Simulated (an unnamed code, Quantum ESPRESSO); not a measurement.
# Nb (Im-3m): electron–phonon coupling with Quantum ESPRESSO, part 2 of 5

Each step names its level of theory.

So far. Step 2 (Relaxation): The largest force is now zero by symmetry and the largest stress component 0.0039 GPa. Step 3 (Second program, ground state): With these potentials, mesh and smearing the cell is at -0.40 GPa. The relaxed cell has a = 3.309 Å (conventional setting).

## 4. Phonons and couplings with ph.x: Fermi–Dirac smearing of 0.1 eV

Level of this step: DFT PBE, scalar-relativistic, plane waves, GBRV ultrasoft pseudopotentials (Quantum ESPRESSO).

ph.x gives each mode's frequency and linewidth; λ of a mode follows from Gaussian double-delta sums over the k mesh, here at four widths.

Input file ph.in:

```
phonons and couplings
&inputph
   prefix = 'x'
   outdir = './tmp'
   tr2_ph = 1.0d-15
   fildyn = 'x.dyn'
   fildvscf = 'dvscf'
   ldisp = .true.
   nq1 = 3
   nq2 = 3
   nq3 = 3
   electron_phonon = 'simple'
   el_ph_ngauss = 0
   el_ph_sigma = 0.00734986
   el_ph_nsigma = 4
   alpha_mix(1) = 0.5
   amass(1) = 92.9064
/
```

Started as:

```bash
> OMP_NUM_THREADS=1 mpirun -n 4 ph.x -nk 4 -in ph.in > ph.x.log
```

Log:

```text
[banner, memory and clock lines left out]
Program PHONON v.7.5

     ./tmp/x.save/

     IMPORTANT: XC functional enforced from input :
     Exchange-correlation= PBE
                           (   1   4   3   4   0   0   0)
     Any further DFT definition will be discarded
     Please, verify this is what you really want

     G-vector sticks info

     Reading collected, re-writing distributed wavefunctions in ./tmp/

     Dynamical matrices for ( 3, 3, 3)  uniform grid of q-points
     (   4 q-points):
       N         xq(1)         xq(2)         xq(3)
       1   0.000000000   0.000000000   0.000000000
       2   0.288675135   0.288675135   0.000000000
       3   0.577350269   0.288675135   0.288675135
       4  -0.000000000  -0.000000000   0.577350269

     Number and degeneracy of irreps per q-point
       N         xq(1)         xq(2)         xq(3)   N irreps
       1   0.000000000   0.000000000   0.000000000       1
        3
       2   0.288675135   0.288675135   0.000000000       3
     No degeneracy
       3   0.577350269   0.288675135   0.288675135       2
        1   2
       4  -0.000000000  -0.000000000   0.577350269       2
        1   2

     Saving dvscf to file. Distribute only q points, not irreducible representations.

     Calculation of q =    0.0000000   0.0000000   0.0000000

     phonons and couplings

     bravais-lattice index     =            0
     lattice parameter (alat)  =       5.4155  a.u.
     unit-cell volume          =     122.2600 (a.u.)^3
     number of atoms/cell      =            1
     number of atomic types    =            1
     kinetic-energy cut-off    =      45.0000  Ry
     charge density cut-off    =     360.0000  Ry
     convergence threshold     =      1.0E-15
     beta                      =       0.5000
     number of iterations used =            4
     Exchange-correlation= PBE
                           (   1   4   3   4   0   0   0)

     celldm(1)=    5.41546  celldm(2)=    0.00000  celldm(3)=    0.00000
     celldm(4)=    0.00000  celldm(5)=    0.00000  celldm(6)=    0.00000

     crystal axes: (cart. coord. in units of alat)
               a(1) = ( -0.5774  0.5774  0.5774 )
               a(2) = (  0.5774 -0.5774  0.5774 )
               a(3) = (  0.5774  0.5774 -0.5774 )

     reciprocal axes: (cart. coord. in units 2 pi/alat)
               b(1) = (  0.0000  0.8660  0.8660 )
               b(2) = (  0.8660  0.0000  0.8660 )
               b(3) = (  0.8660  0.8660  0.0000 )

     Atoms inside the unit cell:

     Cartesian axes

     site n.  atom      mass           positions (alat units)
        1  Nb     92.9064   tau(    1) = (    0.00000    0.00000    0.00000  )

     Computing dynamical matrix for
                    q = (   0.0000000   0.0000000   0.0000000 )

     49 Sym.Ops. (with q -> -q+G )

     G cutoff =  267.4321  (  14171 G-vectors)     FFT grid: ( 36, 36, 36)
     G cutoff =  133.7161  (   5017 G-vectors)  smooth grid: ( 24, 24, 24)

     number of k points=    72  Fermi-Dirac smearing, width (Ry)=  0.0073

     PseudoPot. # 1 for Nb read from file:
     ./pseudo/Nb.upf
     Pseudo is Ultrasoft + core correction, Zval = 13.0
     Using radial grid of  887 points,  6 beta functions with:
                l(1) =   0
                l(2) =   0
                l(3) =   1
                l(4) =   1
                l(5) =   2
                l(6) =   2
     Q(r) pseudized with  6 coefficients,  rinner =    1.000   1.000   1.000
                                                       1.000   1.000

     Mode symmetry, O_h (m-3m)  point group:

     Atomic displacements:
     There are    1 irreducible representations

     Representation     1      3 modes -  To be done

     Alpha used in Ewald sum =   2.8000

     Representation #   1 modes #   1   2   3

     Self-consistent Calculation

     Pert. #  1: Fermi energy shift (Ry) =    -7.3240E-26    -3.2914E-37
     Pert. #  2: Fermi energy shift (Ry) =     1.7233E-26    -4.1534E-37
     Pert. #  3: Fermi energy shift (Ry) =     3.7832E-26    -1.1951E-36

      thresh= 1.000E-02 alpha_mix =  0.500 |ddv_scf|^2 =  1.961E-06

     Pert. #  1: Fermi energy shift (Ry) =    -3.4466E-26    -1.4694E-39
     Pert. #  2: Fermi energy shift (Ry) =    -5.1699E-26     1.4694E-39
     Pert. #  3: Fermi energy shift (Ry) =    -4.0928E-26    -1.0775E-38

      thresh= 1.400E-04 alpha_mix =  0.500 |ddv_scf|^2 =  6.540E-08

     Pert. #  1: Fermi energy shift (Ry) =     8.6165E-27     4.8979E-40
     Pert. #  2: Fermi energy shift (Ry) =    -5.6007E-26    -6.7346E-40
     Pert. #  3: Fermi energy shift (Ry) =     6.8393E-26     3.6734E-40

      thresh= 2.557E-05 alpha_mix =  0.500 |ddv_scf|^2 =  1.598E-09

     Pert. #  1: Fermi energy shift (Ry) =    -2.8004E-26    -1.9132E-41
     Pert. #  2: Fermi energy shift (Ry) =     2.1541E-27    -4.2091E-41
     Pert. #  3: Fermi energy shift (Ry) =    -9.4243E-28     1.6454E-40

      thresh= 3.998E-06 alpha_mix =  0.500 |ddv_scf|^2 =  5.425E-12

     Pert. #  1: Fermi energy shift (Ry) =    -1.7233E-26     8.3704E-43
     Pert. #  2: Fermi energy shift (Ry) =    -2.5849E-26     4.1852E-42
     Pert. #  3: Fermi energy shift (Ry) =     2.2349E-26    -3.7069E-42

      thresh= 2.329E-07 alpha_mix =  0.500 |ddv_scf|^2 =  3.728E-13

     Pert. #  1: Fermi energy shift (Ry) =     2.1541E-26     1.4349E-42
     Pert. #  2: Fermi energy shift (Ry) =     1.9387E-26    -1.5784E-41
     Pert. #  3: Fermi energy shift (Ry) =    -2.6926E-28     9.0879E-42

      thresh= 6.106E-08 alpha_mix =  0.500 |ddv_scf|^2 =  1.772E-15

     Pert. #  1: Fermi energy shift (Ry) =    -2.1541E-27    -5.5006E-42
     Pert. #  2: Fermi energy shift (Ry) =    -4.9545E-26    -8.6096E-42
     Pert. #  3: Fermi energy shift (Ry) =    -2.5109E-26    -1.2914E-41

      thresh= 4.210E-09 alpha_mix =  0.500 |ddv_scf|^2 =  6.555E-18

     End of self-consistent calculation

     Convergence has been achieved

     Number of q in the star =    1
     List of q in the star:
          1   0.000000000   0.000000000   0.000000000

     Diagonalizing the dynamical matrix

     q = (    0.000000000   0.000000000   0.000000000 )

 **************************************************************************
     freq (    1) =       0.037724 [THz] =       1.258351 [cm-1]
     freq (    2) =       0.037724 [THz] =       1.258351 [cm-1]
     freq (    3) =       0.037724 [THz] =       1.258351 [cm-1]
 **************************************************************************

     Mode symmetry, O_h (m-3m)  point group:

     freq (   1-   3) =          1.3  [cm-1]   --> T_1u G_15  G_4- I

     Gaussian Broadening:   0.007 Ry, ngauss=   0
[...]
G-vector sticks info

     Title:
     phonons and couplings

     bravais-lattice index     =            0
     lattice parameter (alat)  =       5.4155  a.u.
     unit-cell volume          =     122.2600 (a.u.)^3
     number of atoms/cell      =            1
     number of atomic types    =            1
     number of electrons       =        13.00
     number of Kohn-Sham states=           14
     kinetic-energy cutoff     =      45.0000  Ry
     charge density cutoff     =     360.0000  Ry
     Exchange-correlation= PBE
                           (   1   4   3   4   0   0   0)

     celldm(1)=   5.415461  celldm(2)=   0.000000  celldm(3)=   0.000000
     celldm(4)=   0.000000  celldm(5)=   0.000000  celldm(6)=   0.000000

     crystal axes: (cart. coord. in units of alat)
               a(1) = (  -0.577350   0.577350   0.577350 )
               a(2) = (   0.577350  -0.577350   0.577350 )
               a(3) = (   0.577350   0.577350  -0.577350 )

     reciprocal axes: (cart. coord. in units 2 pi/alat)
               b(1) = (  0.000000  0.866025  0.866025 )
               b(2) = (  0.866025  0.000000  0.866025 )
               b(3) = (  0.866025  0.866025  0.000000 )

     PseudoPot. # 1 for Nb read from file:
     ./pseudo/Nb.upf
     Pseudo is Ultrasoft + core correction, Zval = 13.0
     Using radial grid of  887 points,  6 beta functions with:
[...]
l(5) =   2
                l(6) =   2
     Q(r) pseudized with  6 coefficients,  rinner =    1.000   1.000   1.000
                                                       1.000   1.000

     atomic species   valence    mass     pseudopotential
     Nb               13.00    92.90640     Nb( 1.00)

     48 Sym. Ops., with inversion, found

   Cartesian axes

     site n.     atom                  positions (alat units)
         1        Nb     tau(   1) = (   0.0000000   0.0000000   0.0000000  )

     number of k points=   588  Fermi-Dirac smearing, width (Ry)=  0.0073

     Number of k-points >= 100: set verbosity='high' to print them.

     Dense  grid:    14171 G-vectors     FFT dimensions: (  36,  36,  36)

     Smooth grid:     5017 G-vectors     FFT dimensions: (  24,  24,  24)

     The potential is recalculated from file :
     ./tmp/_ph0/x.q_4/x.save/charge-density

     Starting wfcs are   13 atomic +    1 random wfcs

     Band Structure Calculation
     Davidson diagonalization with overlap

     ethr =  7.69E-11,  avg # of iterations = 14.7

     End of band structure calculation

     Number of k-points >= 100: set verbosity='high' to print the bands.

     the Fermi energy is    17.8493 ev

     Writing config to output data dir ./tmp/_ph0/x.q_4/x.save/ :
     XML data file

     phonons and couplings

     bravais-lattice index     =            0
     lattice parameter (alat)  =       5.4155  a.u.
     unit-cell volume          =     122.2600 (a.u.)^3
     number of atoms/cell      =            1
     number of atomic types    =            1
     kinetic-energy cut-off    =      45.0000  Ry
     charge density cut-off    =     360.0000  Ry
     convergence threshold     =      1.0E-15
     beta                      =       0.5000
     number of iterations used =            4
     Exchange-correlation= PBE
                           (   1   4   3   4   0   0   0)

     celldm(1)=    5.41546  celldm(2)=    0.00000  celldm(3)=    0.00000
     celldm(4)=    0.00000  celldm(5)=    0.00000  celldm(6)=    0.00000

     crystal axes: (cart. coord. in units of alat)
               a(1) = ( -0.5774  0.5774  0.5774 )
               a(2) = (  0.5774 -0.5774  0.5774 )
               a(3) = (  0.5774  0.5774 -0.5774 )

     reciprocal axes: (cart. coord. in units 2 pi/alat)
               b(1) = (  0.0000  0.8660  0.8660 )
               b(2) = (  0.8660  0.0000  0.8660 )
               b(3) = (  0.8660  0.8660  0.0000 )

     Atoms inside the unit cell:

     Cartesian axes

     site n.  atom      mass           positions (alat units)
        1  Nb     92.9064   tau(    1) = (    0.00000    0.00000    0.00000  )

     Computing dynamical matrix for
                    q = (  -0.0000000  -0.0000000   0.5773503 )

      8 Sym.Ops. (no q -> -q+G )

     G cutoff =  267.4321  (  14171 G-vectors)     FFT grid: ( 36, 36, 36)
     G cutoff =  133.7161  (   5017 G-vectors)  smooth grid: ( 24, 24, 24)

     number of k points=   588  Fermi-Dirac smearing, width (Ry)=  0.0073

     PseudoPot. # 1 for Nb read from file:
     ./pseudo/Nb.upf
     Pseudo is Ultrasoft + core correction, Zval = 13.0
     Using radial grid of  887 points,  6 beta functions with:
                l(1) =   0
                l(2) =   0
                l(3) =   1
                l(4) =   1
                l(5) =   2
                l(6) =   2
     Q(r) pseudized with  6 coefficients,  rinner =    1.000   1.000   1.000
                                                       1.000   1.000

     Mode symmetry, C_4v (4mm)  point group:

     Atomic displacements:
     There are    2 irreducible representations

     Representation     1      1 modes -  To be done

     Representation     2      2 modes -  To be done

     Alpha used in Ewald sum =   2.8000

     Representation #   1 mode #   1

     Self-consistent Calculation

[...]
End of self-consistent calculation

     Convergence has been achieved

     Representation #   2 modes #   2   3

     Self-consistent Calculation

      thresh= 1.000E-02 alpha_mix =  0.500 |ddv_scf|^2 =  1.738E-05

      thresh= 4.169E-04 alpha_mix =  0.500 |ddv_scf|^2 =  1.240E-07

      thresh= 3.521E-05 alpha_mix =  0.500 |ddv_scf|^2 =  7.329E-09

      thresh= 8.561E-06 alpha_mix =  0.500 |ddv_scf|^2 =  2.126E-10

      thresh= 1.458E-06 alpha_mix =  0.500 |ddv_scf|^2 =  1.675E-12

      thresh= 1.294E-07 alpha_mix =  0.500 |ddv_scf|^2 =  7.844E-14

      thresh= 2.801E-08 alpha_mix =  0.500 |ddv_scf|^2 =  3.683E-15

      thresh= 6.068E-09 alpha_mix =  0.500 |ddv_scf|^2 =  2.996E-17

     End of self-consistent calculation

     Convergence has been achieved

     Number of q in the star =    6
     List of q in the star:
          1   0.000000000   0.000000000   0.577350269
          2   0.577350269   0.000000000   0.000000000
          3  -0.577350269  -0.000000000  -0.000000000
          4  -0.000000000   0.577350269  -0.000000000
          5   0.000000000  -0.577350269   0.000000000
          6  -0.000000000  -0.000000000  -0.577350269

     Diagonalizing the dynamical matrix

     q = (   -0.000000000  -0.000000000   0.577350269 )

 **************************************************************************
     freq (    1) =       5.204035 [THz] =     173.587934 [cm-1]
     freq (    2) =       5.204035 [THz] =     173.587934 [cm-1]
     freq (    3) =       5.590549 [THz] =     186.480635 [cm-1]
 **************************************************************************

     Mode symmetry, C_4v (4mm)  point group:

     freq (   1-   2) =        173.6  [cm-1]   --> E    G_5 D_5
     freq (   3-   3) =        186.5  [cm-1]   --> A_1  G_1 D_1

     Gaussian Broadening:   0.007 Ry, ngauss=   0
     DOS =  6.808887 states/spin/Ry/Unit Cell at Ef= 17.811083 eV
     double delta at Ef = 93.104944
[...]
Gaussian Broadening:   0.015 Ry, ngauss=   0
     DOS =  8.502628 states/spin/Ry/Unit Cell at Ef= 17.837092 eV
     double delta at Ef =156.998165
[...]
lambda(    2)=  0.2168   gamma=   47.66 GHz
     lambda(    3)=  0.3714   gamma=   94.25 GHz

     Gaussian Broadening:   0.022 Ry, ngauss=   0
     DOS =  9.076094 states/spin/Ry/Unit Cell at Ef= 17.861805 eV
     double delta at Ef =169.133139
     lambda(    1)=  0.2392   gamma=   56.15 GHz
     lambda(    2)=  0.2392   gamma=   56.15 GHz
     lambda(    3)=  0.3762   gamma=  101.90 GHz

     Gaussian Broadening:   0.029 Ry, ngauss=   0
     DOS =  8.960927 states/spin/Ry/Unit Cell at Ef= 17.886118 eV
     double delta at Ef =155.863011
     lambda(    1)=  0.2281   gamma=   52.87 GHz
     lambda(    2)=  0.2281   gamma=   52.87 GHz
     lambda(    3)=  0.3348   gamma=   89.55 GHz
```

Numbers from this step:

* highest frequency, solved or plainly interpolated: 186.5 cm⁻¹
* omega log against width: 19.47, 18.71, 18.5, 18.4 meV, at widths 0.1 to 0.4 eV

As ph.x prints them, no sum rule imposed; at the zone centre the sum is no linewidth. Double-delta sums:

```csv
q1,q2,q3,star,mode,omega (meV),"lambda_q, sigma 0.1 eV","lambda_q, sigma 0.2 eV","lambda_q, sigma 0.3 eV","lambda_q, sigma 0.4 eV",half width at sigma 0.2 (meV)
0,0,0,1,1,0.156,0,0,0,0,0
0,0,0,1,2,0.156,0,0,0,0,0
0,0,0,1,3,0.156,0,0,0,0,0
0,0,0.3333,12,1,14.43,0.0711,0.1875,0.2288,0.2346,0.07663
0,0,0.3333,12,2,15.19,0.0675,0.171,0.1953,0.1936,0.0775
0,0,0.3333,12,3,19.91,0.649,0.5164,0.4685,0.4139,0.4018
0,0.3333,0.3333,8,1,15.39,0.0705,0.3731,0.4763,0.4849,0.1735
0,0.3333,0.3333,8,2,21.44,0.0334,0.1697,0.2123,0.222,0.1531
0,0.3333,0.3333,8,3,21.44,0.0334,0.1697,0.2123,0.222,0.1531
0.3333,0.3333,-0.3333,6,1,21.52,0.1126,0.2168,0.2392,0.2281,0.1971
0.3333,0.3333,-0.3333,6,2,21.52,0.1126,0.2168,0.2392,0.2281,0.1971
0.3333,0.3333,-0.3333,6,3,23.12,0.2248,0.3714,0.3762,0.3348,0.3898
```

Mean over the q mesh without its centre; few wavevectors enter, so none of the widths can be taken as converged. Table of coupling constant λ, lambda by Gaussian width:

```csv
Gaussian width (eV),"coupling constant λ, lambda"
0.100,0.510
0.200,0.809
0.300,0.886
0.400,0.857
```

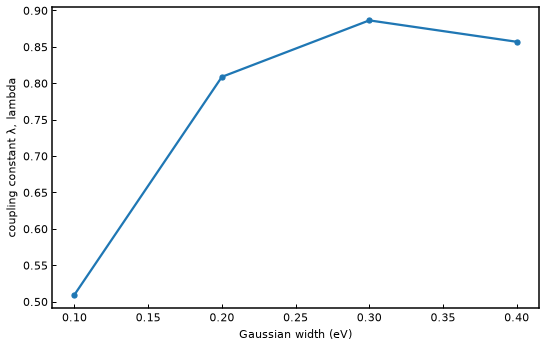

Coupling constant λ, lambda, plotted against Gaussian width.

λ runs from 0.510 at 0.1 eV to 0.857 at 0.4 eV.

(Part 2 of 5 ends here.)

[Logs are printed without paths, hosts, clocks, repeated set-up lines and the standing remarks that a program may print on its own settings, such as how far it seeks lower states.]

[Hosts, paths, dates, database ids (printed as entryN), source tags and the programs' standing remarks are cut or masked in the printed files.]
